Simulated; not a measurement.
# ZrC/CdO/Nb, plane by plane

A film of CdO between ZrC and Nb, with empty space beyond the electrodes. The picture shows the structure after relaxing the atoms with PBE.

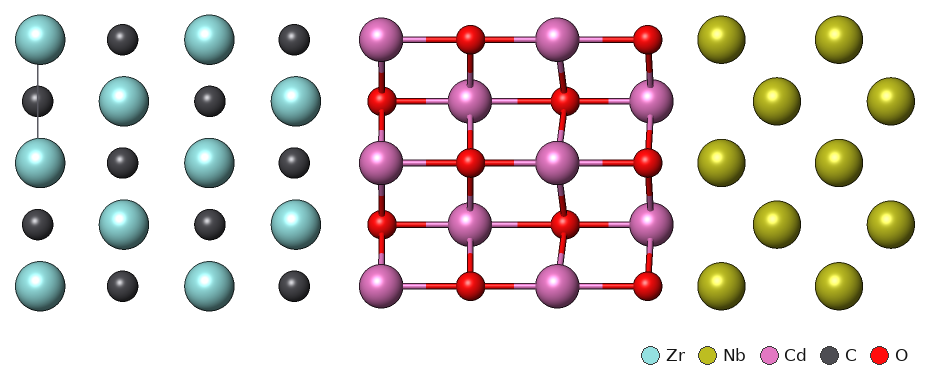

CdO has the rock-salt structure here. Left to right the picture shows four planes of ZrC, four planes that hold Cd and O, and four planes of Nb. From its first to its last plane the CdO film measures 7.29 Å. Next to it the electrodes' nearest planes stand 2.35 Å away on the left and 1.96 Å on the right. The film's planes are no longer flat: the atoms of one plane differ in height by up to 0.22 Å. To share one net in the plane, the materials are stretched (+) or compressed (−) along the interface: ZrC by +0.7 %, CdO by −0.6 % and Nb by +1.3 %.

| plane | atoms | distance to the next (Å) |
| --- | --- | --- |
| 1 | 1 C and 1 Zr | 2.29 |
| 2 | 1 C and 1 Zr | 2.35 |
| 3 | 1 C and 1 Zr | 2.32 |
| 4 | 1 C and 1 Zr | 2.35 |
| 5 | 1 O and 1 Cd | 2.41 |
| 6 | 1 O and 1 Cd | 2.48 |
| 7 | 1 O and 1 Cd | 2.40 |
| 8 | 1 O and 1 Cd | 1.96 |
| 9 | 1 Nb | 1.51 |
| 10 | 1 Nb | 1.69 |
| 11 | 1 Nb | 1.41 |
| 12 | 1 Nb |  |

Measured cost: 2 min on 4 threads of Arm Neoverse V2, shared host (relaxation of atoms, PBE, ZrNbCdCO, 20 atoms, k-mesh 8×8×1, cutoff 420 eV).
